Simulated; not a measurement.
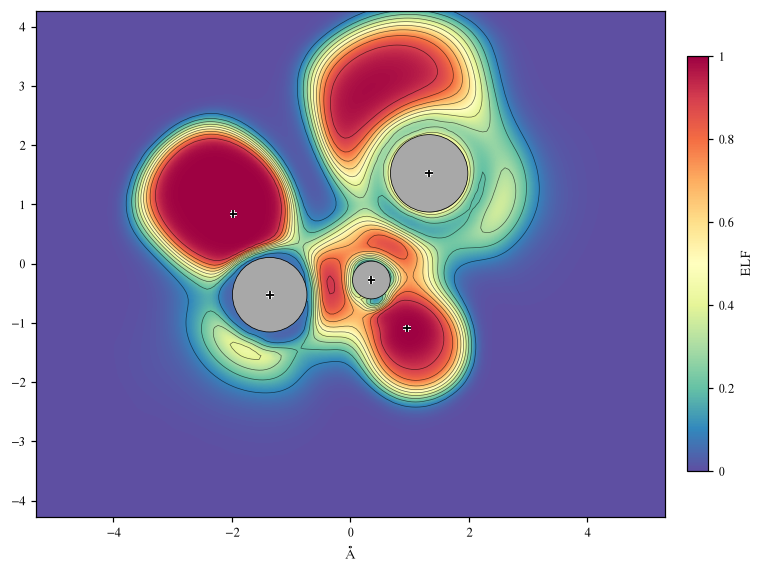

The ELF on a plane through atoms (crosses mark nuclei in the plane; grey discs cover the cores).

Computed with an electronic-structure code, isolated molecule in a Gaussian basis; Kohn-Sham density functional theory, functional PBE0.

Candidates:
A. Cl₃FH₂MoO₂ (SMILES [OH][Mo]([OH])([F])([Cl])([Cl])[Cl])
B. C₃H₇AlCl₂ (SMILES CC[CH2][Al]([Cl])[Cl])
C. C₂H₁₀NSbSi (SMILES C[SiH2][NH][SbH][CH3])

### Which system is this?

Candidate C: C₂H₁₀NSbSi on the plane of atoms Sb4, N3 and Si5, which holds N, Sb, Si and H. Si–N (1.73 Å): the ELF peaks at about 0.90 between the atoms: a shared but strongly polarised pair. Sb–N (2.05 Å): the ELF peaks at about 0.85 in the valence shell of N, 0.7 Å from its nucleus, and drops to about 0.15 between the two atoms.

Run times: 3 timed runs behind this (inputs of 9 to 15 atoms) needed 9.3 to 13 s of wall time each, on 2 threads of Arm Neoverse V1 or Arm Neoverse V2. The hosts were shared, so the times are rough. The program was a development build.
